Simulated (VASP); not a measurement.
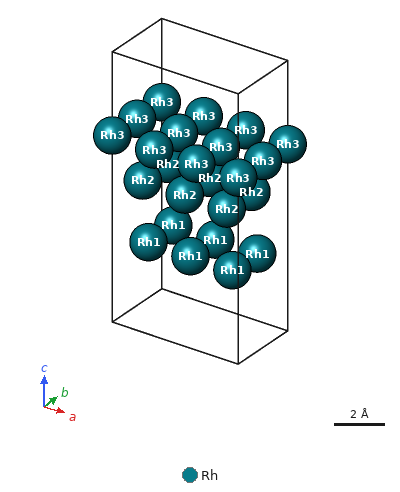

Fig. 1: The structure as given in the input (spheres-only view of the 3 × 2 repeat of the cell, with the vacuum cut short, seen slightly off an axis; atoms are numbered from 1 in the order of the input).

## Rh: workfunction calculation

- system: Rh (slab, 3 atoms in the cell)
- method: Kohn-Sham DFT of a periodic cell, PBE, VASP PAW PBE potentials, recommended, no spin polarisation (VASP 6.6.1)

INCAR:
```
SYSTEM = Rh
  ALGO = Normal
  DIPOL = 0.5 0.5 0.500
  EDIFF = 1E-6
  ENCUT = 240
  GGA = PE
  IDIPOL = 3
  ISIF = 2
  ISMEAR = 1
  LASPH = .True.
  LCHARG = .True.
  LDIPOL = .True.
  LELF = .True.
  LREAL = .False.
  LVACPOTAV = .True.
  LVHAR = .True.
  LWAVE = .False.
  NELM = 60
  PREC = Accurate
  SIGMA = 0.1
```

KPOINTS:
```
k-points
0
Gamma
  14 14 1
  0 0 0
```

POSCAR:
```
Rh                                      
1.0
    2.7193470000      0.0000000000      0.0000000000
   -1.3596735000      2.3550235400      0.0000000000
    0.0000000000      0.0000000000     25.6324044400
  Rh            
     3
Direct
     0.6666669999999968    0.3333330000000032    0.4161019604116570
     0.3333340000000007    0.6666659999999993    0.4999980199999996
     0.0000000000000000    0.0000000000000000    0.5838980395883430
```

Run as:
```bash
cat potpaw_PBE.64/Rh_pv/POTCAR > POTCAR
mpirun -np 1 vasp_std > vasp.out
```

OSZICAR:
```
N       E                     dE             d eps       ncg     rms          rms(c)
DAV:   1     0.219480644044E+03    0.21948E+03   -0.22205E+04  1950   0.846E+02
DAV:   2    -0.150599205681E+02   -0.23454E+03   -0.22966E+03  1481   0.313E+02
DAV:   3    -0.213013134106E+02   -0.62414E+01   -0.58614E+01  1477   0.484E+01
DAV:   4    -0.214496571701E+02   -0.14834E+00   -0.14184E+00  1557   0.592E+00
DAV:   5    -0.214531138284E+02   -0.34567E-02   -0.34518E-02  1481   0.759E-01    0.145E+01
DAV:   6    -0.201733370695E+02    0.12798E+01   -0.48711E+00  1347   0.179E+01    0.533E+00
DAV:   7    -0.212111776676E+02   -0.10378E+01   -0.66405E+00  1387   0.289E+01    0.100E+01
DAV:   8    -0.200726556033E+02    0.11385E+01   -0.30410E+00  1401   0.128E+01    0.200E+00
DAV:   9    -0.200578018954E+02    0.14854E-01   -0.23266E-01  1438   0.339E+00    0.808E-01
DAV:  10    -0.200524693715E+02    0.53325E-02   -0.35707E-02  1346   0.176E+00    0.247E-01
DAV:  11    -0.200516123498E+02    0.85702E-03   -0.38957E-03  1438   0.528E-01    0.614E-02
DAV:  12    -0.200511819278E+02    0.43042E-03   -0.53277E-04  1436   0.124E-01    0.276E-02
DAV:  13    -0.200510374979E+02    0.14443E-03   -0.26124E-04  1485   0.674E-02    0.275E-02
DAV:  14    -0.200511293078E+02   -0.91810E-04   -0.11570E-04  1446   0.599E-02    0.988E-03
DAV:  15    -0.200512919268E+02   -0.16262E-03   -0.23695E-05  1179   0.268E-02    0.816E-03
DAV:  16    -0.200514087319E+02   -0.11681E-03   -0.98060E-06  1038   0.168E-02    0.311E-03
DAV:  17    -0.200514859657E+02   -0.77234E-04   -0.43330E-06   909   0.991E-03    0.372E-03
DAV:  18    -0.200515186944E+02   -0.32729E-04   -0.16618E-06   801   0.872E-03    0.979E-04
DAV:  19    -0.200515334958E+02   -0.14801E-04   -0.42113E-07   741   0.310E-03    0.872E-04
DAV:  20    -0.200515404839E+02   -0.69881E-05   -0.15356E-07   761   0.204E-03    0.364E-04
DAV:  21    -0.200515427755E+02   -0.22916E-05   -0.67796E-08   702   0.146E-03    0.753E-05
DAV:  22    -0.200515433004E+02   -0.52492E-06   -0.26407E-08   684   0.685E-04
   1 F= -.20051543E+02 E0= -.20050806E+02  d E =-.221334E-02
```

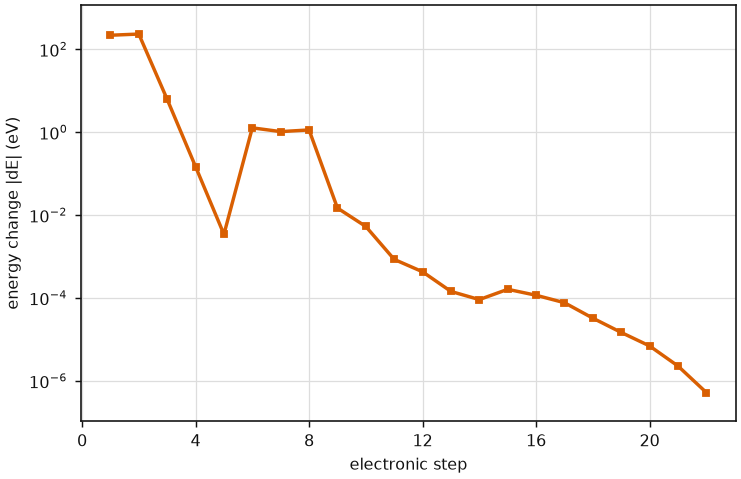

Fig. 2: Convergence of the self-consistent field: energy change |dE| against the electronic step. It takes 22 electronic steps. The density is held fixed in the first few steps, and dE rises again when its update begins.

Parts of OUTCAR:
```
SYSTEM = Rh
   EDIFF = 1E-6
   ENCUT = 240
   GGA = PE
   ISIF = 2
   ISMEAR = 1
   LASPH = .True.
   LREAL = .False.
   NELM = 60
   PREC = Accurate

 ion  position               nearest neighbor table
   1  0.667  0.333  0.416-   2 2.66   2 2.66   2 2.66
   2  0.333  0.667  0.500-   1 2.66   1 2.66   1 2.66   3 2.66   3 2.66   3 2.66
   3  0.000  0.000  0.584-   2 2.66   2 2.66   2 2.66

  LATTYP: Found a hexagonal cell.
 ALAT       =     2.7193470000
 C/A-ratio  =     9.4259410219

  Lattice vectors:

 A1 = (   2.7193470000,   0.0000000000,   0.0000000000)
 A2 = (  -1.3596735000,   2.3550235400,   0.0000000000)
 A3 = (   0.0000000000,   0.0000000000,  25.6324044400)

Analysis of symmetry for initial positions (statically):
=====================================================================
 Subroutine PRICEL returns:
 Original cell was already a primitive cell.

 Routine SETGRP: Setting up the symmetry group for a
 hexagonal supercell.

 Subroutine GETGRP returns: Found 12 space group operations
 (whereof  6 operations were pure point group operations)
 out of a pool of 24 trial point group operations.

The static configuration has the point symmetry C_3v.
 The point group associated with its full space group is D_3d.

Analysis of symmetry for dynamics (positions and initial velocities):
=====================================================================
 Subroutine PRICEL returns:
 Original cell was already a primitive cell.

 Routine SETGRP: Setting up the symmetry group for a
 hexagonal supercell.

 Subroutine GETGRP returns: Found 12 space group operations
 (whereof  6 operations were pure point group operations)
 out of a pool of 24 trial point group operations.

The dynamic configuration has the point symmetry C_3v.
 The point group associated with its full space group is D_3d.

 Subroutine INISYM returns: Found 12 space group operations
 (whereof  6 operations are pure point group operations),
 and found     1 'primitive' translations

----------------------------------------------------------------------------------------

                                     Primitive cell

  volume of cell :     164.1532

  direct lattice vectors                    reciprocal lattice vectors
     2.719347000  0.000000000  0.000000000     0.367735342  0.212312103  0.000000000
    -1.359673500  2.355023540  0.000000000     0.000000000  0.424624206  0.000000000
     0.000000000  0.000000000 25.632404440     0.000000000  0.000000000  0.039013117

  length of vectors
     2.719347000  2.719346962 25.632404440     0.424624200  0.424624206  0.039013117

  position of ions in fractional coordinates (direct lattice)
     0.666667000  0.333333000  0.416101960
     0.333334000  0.666666000  0.499998020
     0.000000000  0.000000000  0.583898040

  ion indices of the primitive-cell ions
   primitive index   ion index
                 1           1
                 2           2
                 3           3

----------------------------------------------------------------------------------------

 KPOINTS: k-points

Automatic generation of k-mesh.
 Grid dimensions read from file:
 generate k-points for:   14   14    1

 Generating k-lattice:

  Cartesian coordinates                     Fractional coordinates (reciprocal lattice)
     0.026266810  0.015165150  0.000000000     0.071428571  0.000000000  0.000000000
     0.000000000  0.030330300  0.000000000     0.000000000  0.071428571  0.000000000
     0.000000000  0.000000000  0.039013117     0.000000000  0.000000000  1.000000000

  Length of vectors
     0.030330300  0.030330300  0.039013117

  Shift w.r.t. Gamma in fractional coordinates (k-lattice)
     0.000000000  0.000000000  0.000000000

 Subroutine IBZKPT returns following result:
 ===========================================

 Found     24 irreducible k-points:

 Following reciprocal coordinates:
            Coordinates               Weight
  0.000000  0.000000  0.000000      1.000000
  0.071429  0.000000  0.000000      6.000000
  0.142857  0.000000  0.000000      6.000000
  0.214286  0.000000  0.000000      6.000000
  0.285714  0.000000  0.000000      6.000000
  0.357143  0.000000  0.000000      6.000000
  0.428571  0.000000  0.000000      6.000000
  0.500000  0.000000  0.000000      3.000000
  0.071429  0.071429  0.000000      6.000000
  0.142857  0.071429  0.000000     12.000000
  0.214286  0.071429  0.000000     12.000000
  0.285714  0.071429  0.000000     12.000000
  0.357143  0.071429  0.000000     12.000000
  0.428571  0.071429  0.000000     12.000000
  0.142857  0.142857  0.000000      6.000000
  0.214286  0.142857  0.000000     12.000000
  0.285714  0.142857  0.000000     12.000000
  0.357143  0.142857  0.000000     12.000000
  0.428571  0.142857  0.000000      6.000000
  0.214286  0.214286  0.000000      6.000000
  0.285714  0.214286  0.000000     12.000000
  0.357143  0.214286  0.000000     12.000000
  0.285714  0.285714  0.000000      6.000000
  0.357143  0.285714  0.000000      6.000000
   k-points           NKPTS =     24   k-points in BZ     NKDIM =     24   number of bands    NBANDS=     27
   number of dos      NEDOS =    301   number of ions     NIONS =      3
   total plane-waves  NPLWV =  27440
   dimension x,y,z NGX =    14 NGY =   14 NGZ =  140
   dimension x,y,z NGXF=    28 NGYF=   28 NGZF=  280
   ions per type =               3
   NGX,Y,Z   is equivalent  to a cutoff of   8.56,  8.56,  9.08 a.u.
   NGXF,Y,Z  is equivalent  to a cutoff of  17.12, 17.12, 18.16 a.u.
 SYSTEM =  Rh
   PREC   = accura    normal or accurate (medium, high low for compatibility)
   ISTART =      0    job   : 0-new  1-cont  2-samecut
   ICHARG =      2    charge: 1-file 2-atom 10-const
   ISPIN  =      1    spin polarized calculation?
   LNONCOLLINEAR =      F non collinear calculations
   LSORBIT =      F    spin-orbit coupling
   LASPH  =      T    aspherical Exc in radial PAW
   ENCUT  =  240.0 eV  17.64 Ry    4.20 a.u.   3.44  3.44 32.38*2*pi/ulx,y,z
   NELM   =     60;   NELMIN=  2; NELMDL= -5     # of ELM steps
   EDIFF  = 0.1E-05   stopping-criterion for ELM
   LREAL  =      F    real-space projection
   EDIFFG = 0.1E-04   stopping-criterion for IOM
   NSW    =      0    number of steps for IOM
   IBRION =     -1    ionic relax: 0-MD 1-quasi-New 2-CG
   NFREE  =      0    steps in history (QN), initial steepest desc. (CG)
   ISIF   =      2    stress and relaxation
   ISYM   =      2    0-nonsym 1-usesym 2-fastsym
   POTIM  = 0.5000    time-step for ionic-motion
   TEBEG  =    0.0;   TEEND  =   0.0 temperature during run
   PSTRESS=    0.0 pullay stress
   NELECT =      45.0000    total number of electrons
   NUPDOWN=      -1.0000    fix difference up-down
   EMIN   =  10.00;   EMAX   =-10.00  energy-range for DOS
   EFERMI =   0.00;   METHOD = LEGACY
   ISMEAR =     1;   SIGMA  =   0.10  broadening in eV -4-tet -1-fermi 0-gaus
   EFERMI_NEDOS =   21; number of points for ismear=-14 and -15
   IALGO  =     38    algorithm
   IMIX   =      4    mixing-type and parameters
     AMIX     =   0.40;   BMIX     =  1.00
     AMIX_MAG =   1.60;   BMIX_MAG =  1.00
  volume/ion in A,a.u.               =      54.72       369.25
  Fermi-wavevector in a.u.,A,eV,Ry     =   1.063480  2.009685 15.388044  1.130989
  Thomas-Fermi vector in A             =   2.198966
   LORBIT       =      0    0 simple, 1 ext, 2 COOP (PROOUT), +10 PAW based schemes
   GGA     = PE    functional components
   LHFCALC =     F    Hartree Fock is set to
   AEXX    =    0.0000 exact exchange contribution
   IVDW    =     0    specifies the selected vdW correction
   LEPSILON=     F    determine dielectric tensor
   LRPA    =     F    only Hartree local field effects (RPA)
 non-spin polarized calculation
 Methfessel and Paxton  Order N= 1 SIGMA  =   0.10
  energy-cutoff  :      240.00
  volume of cell :      164.15
 maximum number of plane-waves:      1430
 NGX is ok and might be reduce to    14
   NGX =  7   NGY =  7   NGZ = 65

 number of electron      45.0000002 magnetization

 dipolmoment           0.000000      0.000000      0.000459 electrons x Angstroem

 Free energy of the ion-electron system (eV)
  ---------------------------------------------------
  ext. energy  EPLUGINS =         0.00000000
  ---------------------------------------------------
  free energy    TOTEN  =       -20.05154330 eV

  energy without entropy =      -20.04932996  energy(sigma->0) =      -20.05080552

 E-fermi :  -0.7865     XC(G=0):  -4.3824     alpha+bet : -4.7202

 val. band max:       -0.7943524711   @ k =   0.2857   0.0714   0.0000
 cond. band min:      -0.7809547912   @ k =   0.4286   0.0714   0.0000
 fundamental gap:      0.0133976798
 Fermi energy:        -0.7864681688

 k-point     1 :       0.0000    0.0000    0.0000
  band No.  band energies     occupation
      1     -47.7620      2.00000
      2     -47.2797      2.00000
      3     -47.2797      2.00000
      4     -47.0445      2.00000
      5     -46.9377      2.00000
      6     -46.8897      2.00000
      7     -46.8897      2.00000
      8     -46.8757      2.00000
      9     -46.8757      2.00000
     10      -7.8362      2.00000
     11      -6.4769      2.00000
     12      -6.3133      2.00000
     13      -3.7286      2.00000
     14      -3.7286      2.00000
     15      -3.6087      2.00000
     16      -3.4375      2.00000
     17      -3.4375      2.00000
     18      -3.2410      2.00000
     19      -3.0959      2.00000
     20      -3.0959      2.00000
     21      -1.7343      2.00000
     22      -1.7343      2.00000
     23      -1.1780      2.00000
     24      -1.1780      2.00000
     25      -1.0432      2.00170
     26      -0.3783     -0.00000
     27      -0.3783     -0.00000

 k-point     2 :       0.0714    0.0000    0.0000
  band No.  band energies     occupation
      1     -47.7579      2.00000
      2     -47.3147      2.00000
      3     -47.2895      2.00000
      4     -47.0371      2.00000
      5     -46.9442      2.00000
      6     -46.9161      2.00000
      7     -46.9040      2.00000
      8     -46.8996      2.00000
      9     -46.8856      2.00000
     10      -7.6638      2.00000
     11      -6.3336      2.00000
     12      -6.1445      2.00000
     13      -3.8985      2.00000
     14      -3.6888      2.00000
     15      -3.6240      2.00000
     16      -3.6114      2.00000
     17      -3.3569      2.00000
     18      -3.1341      2.00000
     19      -3.1030      2.00000
     20      -2.9708      2.00000
     21      -1.9090      2.00000
     22      -1.7949      2.00000
     23      -1.6276      2.00000
     24      -1.1651      2.00000
     25      -1.0115      2.00657
     26      -0.3723     -0.00000
     27      -0.3319     -0.00000

 k-point     3 :       0.1429    0.0000    0.0000
  band No.  band energies     occupation
      1     -47.7422      2.00000
      2     -47.3969      2.00000
      3     -47.3110      2.00000
      4     -47.0235      2.00000
      5     -46.9950      2.00000
      6     -46.9800      2.00000
      7     -46.9320      2.00000
      8     -46.9197      2.00000
      9     -46.9042      2.00000
     10      -7.1889      2.00000
     11      -5.9705      2.00000
     12      -5.7017      2.00000
     13      -4.2948      2.00000
     14      -4.0478      2.00000
     15      -3.6959      2.00000
     16      -3.3027      2.00000
     17      -3.1818      2.00000
     18      -3.1368      2.00000
     19      -3.0880      2.00000
     20      -2.6075      2.00000
     21      -2.3669      2.00000
     22      -1.9469      2.00000
     23      -1.8684      2.00000
     24      -1.3013      2.00000
     25      -1.1584      2.00000
     26      -0.3499     -0.00000
     27       0.4866     -0.00000

 k-point     4 :       0.2143    0.0000    0.0000
  band No.  band energies     occupation
      1     -47.7170      2.00000
      2     -47.5038      2.00000
      3     -47.3375      2.00000
      4     -47.0910      2.00000
      5     -47.0746      2.00000
      6     -46.9973      2.00000
      7     -46.9437      2.00000
      8     -46.9367      2.00000
      9     -46.9268      2.00000
     10      -6.5776      2.00000
     11      -5.6902      2.00000
     12      -5.2507      2.00000
     13      -4.6918      2.00000
     14      -4.3923      2.00000
     15      -3.5755      2.00000
     16      -3.3278      2.00000
     17      -3.1215      2.00000
     18      -3.0084      2.00000
     19      -2.6879      2.00000
     20      -2.6879      2.00000
     21      -2.1796      2.00000
     22      -2.0432      2.00000
     23      -1.7444      2.00000
     24      -1.1569      2.00000
     25      -1.0181      2.00507
     26      -0.3189     -0.00000
     27       1.3467      0.00000

 k-point     5 :       0.2857    0.0000    0.0000
  band No.  band energies     occupation
      1     -47.6982      2.00000
      2     -47.6181      2.00000
      3     -47.3679      2.00000
      4     -47.2000      2.00000
      5     -47.1699      2.00000
      6     -46.9865      2.00000
      7     -46.9718      2.00000
      8     -46.9532      2.00000
      9     -46.9419      2.00000
     10      -6.1924      2.00000
     11      -5.7762      2.00000
     12      -5.4278      2.00000
     13      -4.9451      2.00000
     14      -4.2538      2.00000
     15      -3.6924      2.00000
     16      -3.1831      2.00000
     17      -3.0996      2.00000
     18      -2.6488      2.00000
     19      -2.5404      2.00000
     20      -2.1406      2.00000
     21      -1.7571      2.00000
     22      -1.4327      2.00000
     23      -1.3327      2.00000
     24      -1.0164      2.00542
     25      -0.5419     -0.00294
     26      -0.2887     -0.00000
     27       2.2460      0.00000

 [... the levels of 18 k-points are left out ...]

 k-point    24 :       0.3571    0.2857    0.0000
  band No.  band energies     occupation
      1     -47.6949      2.00000
      2     -47.6466      2.00000
      3     -47.6159      2.00000
      4     -47.2724      2.00000
      5     -47.2379      2.00000
      6     -47.1934      2.00000
      7     -47.1577      2.00000
      8     -46.9553      2.00000
      9     -46.9418      2.00000
     10      -5.5361      2.00000
     11      -5.2229      2.00000
     12      -5.1570      2.00000
     13      -4.8707      2.00000
     14      -4.3193      2.00000
     15      -3.7551      2.00000
     16      -3.3123      2.00000
     17      -3.2252      2.00000
     18      -2.9819      2.00000
     19      -2.9000      2.00000
     20      -1.9522      2.00000
     21      -1.6329      2.00000
     22      -0.8189      1.51779
     23      -0.7736      0.78430
     24      -0.4489     -0.00002
     25       5.5066      0.00000
     26       5.8152      0.00000
     27       6.7279      0.00000

------------------------ aborting loop because EDIFF is reached ----------------------------------------

  FORCE on cell =-STRESS in cart. coord.  units (eV):
  Direction    XX          YY          ZZ          XY          YZ          ZX
  --------------------------------------------------------------------------------------
  -------------------------------------------------------------------------------------
  Total       -7.0665445     -7.0665442     -4.8480669     -0.0000000      0.0000000      0.0000000
  in kB      -68.9713060    -68.9713034    -47.3183896     -0.0000000      0.0000000      0.0000000
  external PRESSURE =     -61.7536664 kB  Pullay stress =       0.0000000 kB

 VOLUME and BASIS-vectors are now :
 -----------------------------------------------------------------------------
  energy-cutoff  :      240.00
  volume of cell :      164.15
      direct lattice vectors                 reciprocal lattice vectors
     2.719347000  0.000000000  0.000000000     0.367735342  0.212312103  0.000000000
    -1.359673500  2.355023540  0.000000000     0.000000000  0.424624206  0.000000000
     0.000000000  0.000000000 25.632404440     0.000000000  0.000000000  0.039013117

 POSITION                                       TOTAL-FORCE (eV/Angst)
 -----------------------------------------------------------------------------------
      1.35967      0.78501     10.66569         0.000000      0.000000      0.008411
      0.00000      1.57001     12.81615         0.000000     -0.000000      0.000000
      0.00000      0.00000     14.96671        -0.000000     -0.000000     -0.008411
 -----------------------------------------------------------------------------------
    total drift:                               -0.004159      0.002402      0.139754

  FREE ENERGIE OF THE ION-ELECTRON SYSTEM (eV)
  ---------------------------------------------------
  free  energy   TOTEN  =       -20.0515433004 eV

  energy  without entropy=      -20.0493299621  energy(sigma->0) =      -20.05080552

 vacuum level on the upper side and lower side of the slab         4.290         4.277
```

CONTCAR:
```
Rh
   1.00000000000000
     2.7193470000000000    0.0000000000000000    0.0000000000000000
    -1.3596735000000000    2.3550235399999999    0.0000000000000000
     0.0000000000000000    0.0000000000000000   25.6324044399999984
  Rh
     3
Direct
     0.6666669999999968    0.3333330000000032    0.4161019604116589
     0.3333340000000007    0.6666659999999993    0.4999980199999996
     0.0000000000000000    0.0000000000000000    0.5838980395883411

  0.00000000E+00  0.00000000E+00  0.00000000E+00
  0.00000000E+00  0.00000000E+00  0.00000000E+00
  0.00000000E+00  0.00000000E+00  0.00000000E+00
```

Key numbers:

| quantity | value |
| --- | --- |
| outcome | converged |
| electrons treated | 45 |
| free energy | −20.0515 eV |
| Fermi energy of the self-consistent step | −0.786 eV |
| gap on the k-point mesh | none (metallic) |
| largest force (length of the vector) | 0.008 eV/Å |
| hardware | 1 thread of Intel Xeon (Granite Rapids), 64 GiB of memory available, shared host |
| wall time | 24 s |
| peak memory | 0.17 GiB |
